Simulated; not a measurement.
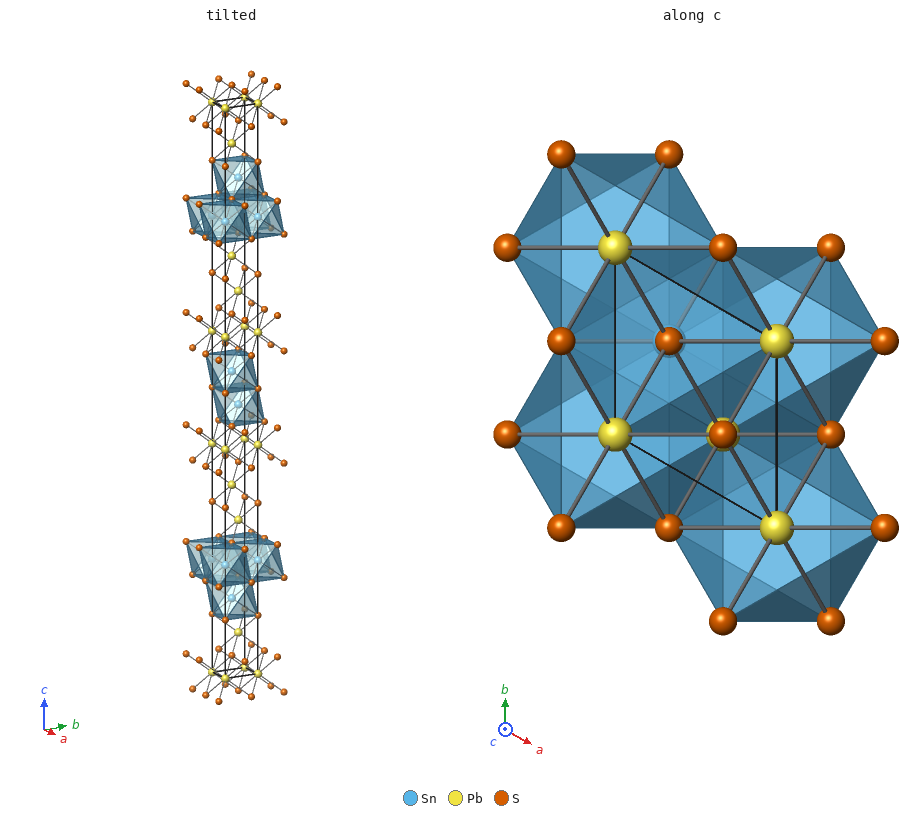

View slightly off an axis and along the c axis, drawn as a polyhedral model. The conventional unit cell is drawn as a box. Some atoms of the next cells are drawn as well.

Sn2Pb3S5, space group R-3m (No. 166), a = 4.207 Å, b = 4.207 Å, c = 51.480 Å, α = 90.00°, β = 90.00°, γ = 120.00°. Origin of the cell: a structure type filled with these elements by a generator (whether the compound takes this form wasn't checked). Earlier steps of the study, as a rule a relaxation of our own, may have changed the cell and positions, so they can lie some per cent off the listed ones. The program was used for an electronic-structure calculation on it.

This one geometry was computed with an electronic-structure code (DFT, plane waves, PAW) at three levels of theory: r2SCAN, PBE and LDA.

Which level gives the highest pressure at this volume, and what does that say about its equilibrium volume?

Answer. Highest: PBE (0.0 GPa), which points to the largest equilibrium volume. Lowest, with the smallest volume: LDA (-4.5 GPa). Levels within 0.5 GPa of each other can't be told apart.

How does the band gap change with the level of theory?

Answer. LDA: a metal; PBE: a gap of 0.04 eV, indirect; r2SCAN: a gap of 0.22 eV, indirect.

Collect the results in a table.

Answer.
| level | cutoff (eV) | k-mesh of the run's cell | gap (eV) | pressure (GPa) |
| --- | --- | --- | --- | --- |
| r2SCAN | 500 | 12×12×12 | 0.22 | -1.0 |
| PBE | 420 | 12×12×12 | 0.04 | 0.0 |
| LDA | 420 | 12×12×12 | metal | -4.5 |

Gaps are taken on the k-mesh, the band path or extra points of each run.

Wall times with 10 atoms in the input: PBE single point, 3.3 min; LDA single point, 3.5 min; r2SCAN single point, 5.6 min. They ran on 4 threads of Arm Neoverse V2. Launch command: `dft run input.yaml --threads 4 --pin off --max-ram 8192MiB --backend cpu --events-out ev --progress --plain --runs-dir out`. This isn't a like-for-like benchmark. The hosts were shared with other jobs. The program was a development build.
